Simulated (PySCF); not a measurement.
## Geometry relaxation of GaNH6

The run: geometry relaxation of GaNH6. Method and program: PBE0-D3(BJ)/def2-TZVPD geometry optimisation, gas phase (PySCF 2.14.0).

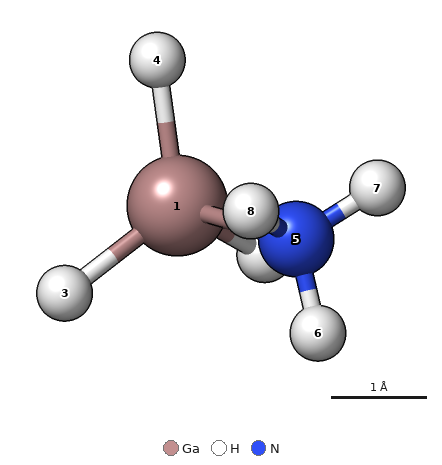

The structure as given in the input (ball-and-stick view, seen at a tilt; atoms are numbered from 1 in the order of the input). Sticks mark near contacts. Bond lengths as drawn: Ga–H 1.54 to 1.55 Å, Ga–N 2.09 Å and H–N 1.01 to 1.04 Å.

## Summary

- outcome: converged
- total energy: −1982.915686 hartree
- dipole moment: 4.98 D
- point group: C3
- hardware: 1 CPU thread, shared host
- wall time: 28 s
- peak memory: 0.58 GiB

## The input
```
{"job": {"xc": "PBE0", "basis": "def2-TZVPD", "d3": "d3bj", "grid": 2, "kind": "geom", "shake": 0.01}, "charge": 0, "multiplicity": 1, "parts": [{"atoms": "0-3", "charge": 0, "multiplicity": 1}, {"atoms": "4-7", "charge": 0, "multiplicity": 1}]}
Ga     0.082079    -0.313123     0.141653
H     -1.009364    -0.457396    -0.952151
H     -0.402650     0.328752     1.457666
H      1.533400    -0.020359    -0.318674
N      0.253051    -2.314718     0.724870
H     -0.636500    -2.668491     1.077745
H      0.564050    -2.895035    -0.045354
H      0.960542    -2.400125     1.476554
```

The first line tells a small driver script what to run in PySCF; the rest is the geometry in Å.

Launched with:
```bash
OMP_NUM_THREADS=1 python <driver script> task.json out
```

## What the program printed
```
step   0  E = -1982.91355134  max force = 0.016940
step   1  E = -1982.91346591  max force = 0.010260
step   2  E = -1982.91521250  max force = 0.003085
step   3  E = -1982.91545386  max force = 0.002162
step   4  E = -1982.91559942  max force = 0.001312
step   5  E = -1982.91566268  max force = 0.001131
step   6  E = -1982.91567953  max force = 0.000832
step   7  E = -1982.91568621  max force = 0.000324
optimisation converged
```

## Trajectory as extended XYZ (Å, eV, eV/Å), 8 frames, from step=0 to step=7
```
8
Properties=species:S:1:pos:R:3:forces:R:3 step=0 energy=-53957.82609
Ga    0.0821   -0.3131    0.1416   -0.0968   0.2619  -0.2307
H    -1.0094   -0.4574   -0.9522   -0.2958  -0.1205  -0.3742
H    -0.4027    0.3287    1.4577   -0.1251   0.1725   0.5894
H     1.5334   -0.0204   -0.3187    0.4508  -0.0019  -0.1110
N     0.2530   -2.3147    0.7249    0.5494  -0.3254   0.8711
H    -0.6365   -2.6685    1.0777    0.2947   0.0305  -0.1278
H     0.5641   -2.8950   -0.0454   -0.1047  -0.0524  -0.0228
H     0.9605   -2.4001    1.4766   -0.6727   0.0353  -0.5940
8
Properties=species:S:1:pos:R:3:forces:R:3 step=1 energy=-53957.82377
Ga    0.1549   -0.2153    0.1741    0.0078  -0.1026   0.0674
H    -0.9533   -0.4224   -1.0003    0.3896   0.0900   0.3858
H    -0.3566    0.3816    1.5933    0.1780  -0.1893  -0.4743
H     1.7034    0.0043   -0.2553   -0.5276  -0.0770   0.1421
N     0.2248   -2.3584    0.7240   -0.2568   0.3521  -0.4277
H    -0.7352   -2.6294    0.8957   -0.0498  -0.0485   0.0692
H     0.5437   -2.8752   -0.0865    0.0637  -0.0370   0.0063
H     0.7806   -2.6273    1.5188    0.1951   0.0123   0.2312
8
Properties=species:S:1:pos:R:3:forces:R:3 step=2 energy=-53957.87129
Ga    0.1529   -0.2274    0.1766   -0.0002  -0.1586   0.0745
H    -0.9267   -0.4131   -0.9749    0.0605   0.0353   0.0439
H    -0.3437    0.3583    1.5639    0.0306  -0.0229  -0.0652
H     1.6656   -0.0167   -0.2418   -0.0575  -0.0095   0.0172
N     0.2187   -2.3471    0.7144   -0.0920   0.1546  -0.1156
H    -0.7376   -2.6286    0.8989    0.0300  -0.0444   0.0290
H     0.5466   -2.8706   -0.0892    0.0175  -0.0260   0.0325
H     0.7865   -2.5970    1.5158    0.0111   0.0716  -0.0164
8
Properties=species:S:1:pos:R:3:forces:R:3 step=3 energy=-53957.87786
Ga    0.1505   -0.2387    0.1784    0.0016  -0.1112   0.0409
H    -0.9197   -0.4000   -0.9724   -0.0294   0.0186  -0.0459
H    -0.3396    0.3446    1.5587   -0.0110   0.0207   0.0508
H     1.6569   -0.0330   -0.2348    0.0603   0.0052  -0.0116
N     0.2132   -2.3400    0.7075   -0.0607   0.0737  -0.0639
H    -0.7363   -2.6355    0.9040    0.0162  -0.0394   0.0132
H     0.5485   -2.8719   -0.0873    0.0041  -0.0224   0.0150
H     0.7889   -2.5676    1.5095    0.0190   0.0546   0.0015
8
Properties=species:S:1:pos:R:3:forces:R:3 step=4 energy=-53957.88182
Ga    0.1469   -0.2507    0.1790   -0.0012  -0.0163  -0.0051
H    -0.9184   -0.3795   -0.9789   -0.0401   0.0099  -0.0498
H    -0.3379    0.3313    1.5611   -0.0174   0.0219   0.0653
H     1.6562   -0.0516   -0.2285    0.0675   0.0041  -0.0104
N     0.2065   -2.3344    0.7004   -0.0234  -0.0182  -0.0052
H    -0.7340   -2.6483    0.9112    0.0086  -0.0238   0.0062
H     0.5503   -2.8767   -0.0838   -0.0007  -0.0120   0.0041
H     0.7928   -2.5322    1.5032    0.0067   0.0344  -0.0051
8
Properties=species:S:1:pos:R:3:forces:R:3 step=5 energy=-53957.88354
Ga    0.1433   -0.2567    0.1773   -0.0052   0.0487  -0.0277
H    -0.9202   -0.3583   -0.9887   -0.0112   0.0030  -0.0124
H    -0.3380    0.3228    1.5660   -0.0052   0.0028   0.0242
H     1.6595   -0.0651   -0.2242    0.0225  -0.0031   0.0020
N     0.2013   -2.3331    0.6960   -0.0079  -0.0582   0.0112
H    -0.7312   -2.6625    0.9188    0.0033  -0.0066   0.0044
H     0.5515   -2.8838   -0.0797   -0.0003  -0.0009  -0.0004
H     0.7962   -2.5054    1.4984    0.0039   0.0142  -0.0013
8
Properties=species:S:1:pos:R:3:forces:R:3 step=6 energy=-53957.88400
Ga    0.1415   -0.2556    0.1750   -0.0038   0.0425  -0.0197
H    -0.9216   -0.3476   -0.9940    0.0048   0.0002   0.0061
H    -0.3385    0.3203    1.5681    0.0018  -0.0053  -0.0014
H     1.6616   -0.0698   -0.2224   -0.0028  -0.0045   0.0064
N     0.1994   -2.3348    0.6950   -0.0052  -0.0428   0.0061
H    -0.7298   -2.6698    0.9231    0.0022   0.0002   0.0034
H     0.5517   -2.8882   -0.0778   -0.0002   0.0028   0.0001
H     0.7980   -2.4966    1.4968    0.0030   0.0070  -0.0009
8
Properties=species:S:1:pos:R:3:forces:R:3 step=7 energy=-53957.88418
Ga    0.1403   -0.2531    0.1728   -0.0008   0.0166  -0.0056
H    -0.9220   -0.3405   -0.9971    0.0074  -0.0008   0.0081
H    -0.3388    0.3185    1.5686    0.0027  -0.0045  -0.0090
H     1.6625   -0.0729   -0.2205   -0.0089  -0.0021   0.0049
N     0.1982   -2.3366    0.6946   -0.0031  -0.0164   0.0002
H    -0.7288   -2.6746    0.9267    0.0011   0.0025   0.0022
H     0.5513   -2.8912   -0.0769   -0.0006   0.0026   0.0000
H     0.7997   -2.4918    1.4955    0.0022   0.0021  -0.0009
```

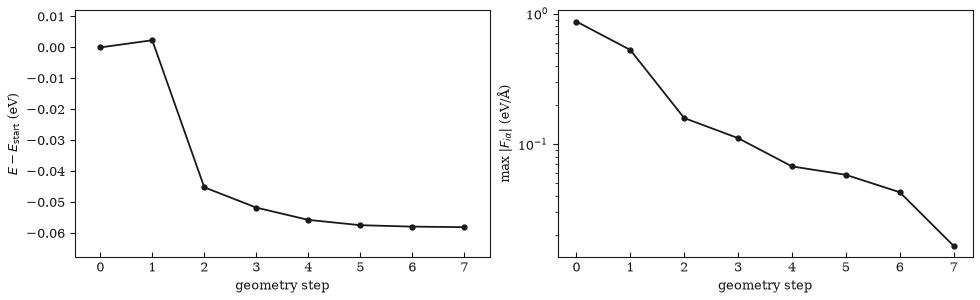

Progress of the relaxation, step by step (steps are counted from 0).

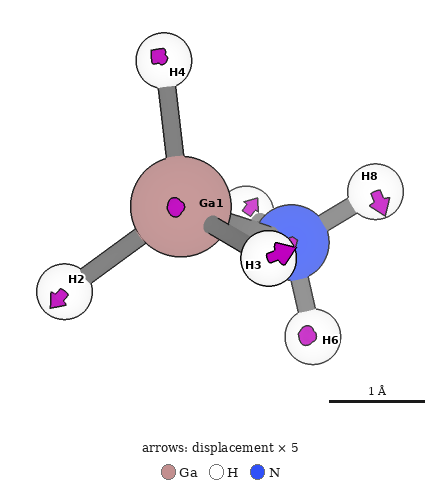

The starting structure with the displacements as pink arrows, magnified 5 times (ball-and-stick view, seen at a tilt). The two geometries are laid on each other by the best rigid fit. Over 7 geometry steps the energy falls by 0.058 eV. Largest force component: 0.87 eV/Å at the start, 0.017 eV/Å at the end. The largest move after the best rigid fit is that of H3, 0.071 Å. By element the largest moves are H 0.071 Å, Ga 0.049 Å, N 0.016 Å. Among the contacts that change: Ga1–N5 2.092 → 2.149 Å, Ga1–H3 1.542 → 1.583 Å, Ga1–H2 1.552 → 1.583 Å, N5–H8 1.036 → 1.014 Å. Among the angles that change: H2–Ga1–H3 114.8° → 118.0°, H3–Ga1–N5 100.7° → 98.3°. (Atoms are counted from 1 in the order of the input.)

Hardware used: one thread of AMD EPYC 9R45. The machine was shared with other jobs.
